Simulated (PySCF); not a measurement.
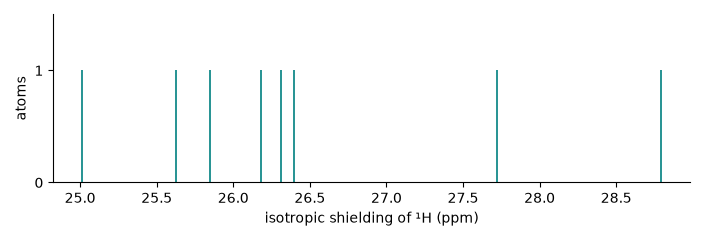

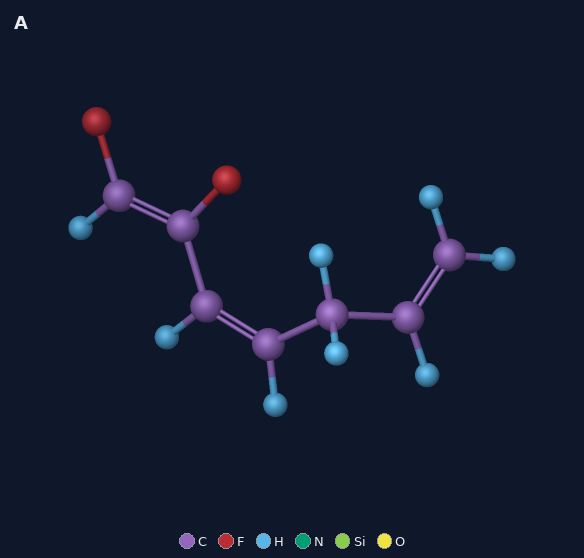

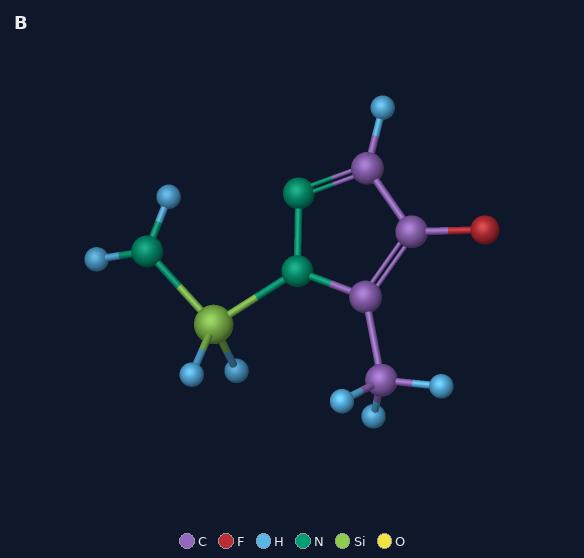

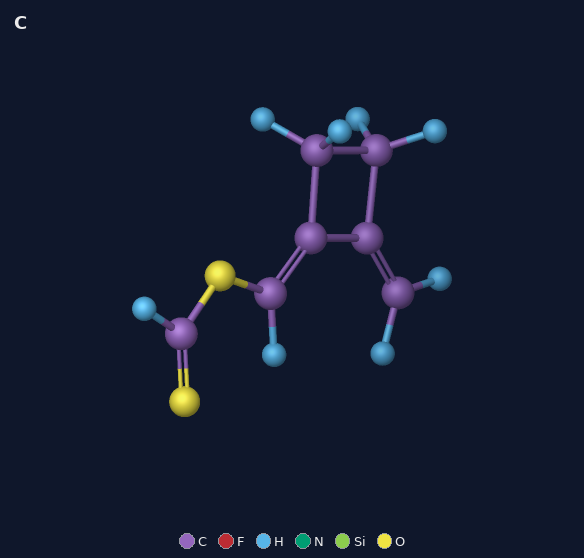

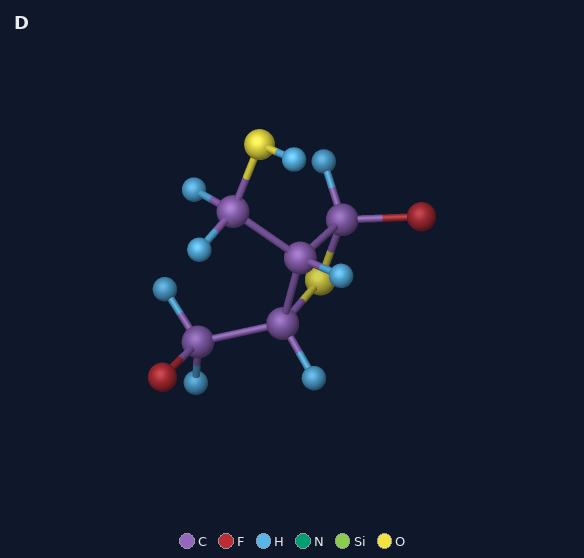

The sticks are computed shieldings of one of the molecules, for one fixed geometry (GFN2-xTB) with near-equal lines merged to their mean. Low shielding means a high chemical shift. Method: GIAO PBE0/pcSseg-1 NMR shielding, non-relativistic, gas phase (PySCF 2.14.0).

Match the spectrum to a structure.

Answer. A, `C=CC/C=C\C(F)=C\F`. Its 8 H atoms give lines at 25.01, 25.62, 25.85, 26.18, 26.31, 26.40, 27.72, 28.79 ppm.

The geometry is semi-empirical. Around Si such bond lengths and angles can be off by a tenth of an ångström or more and by several degrees, and values that hang on the shape move with them.

Cost: 4 timed runs behind this (PBE0/pcSseg-1 NMR shielding; inputs of 17 atoms) took 55 to 63 s of wall time each, on one thread of Arm Neoverse N1. The hosts were shared, so the times are rough.
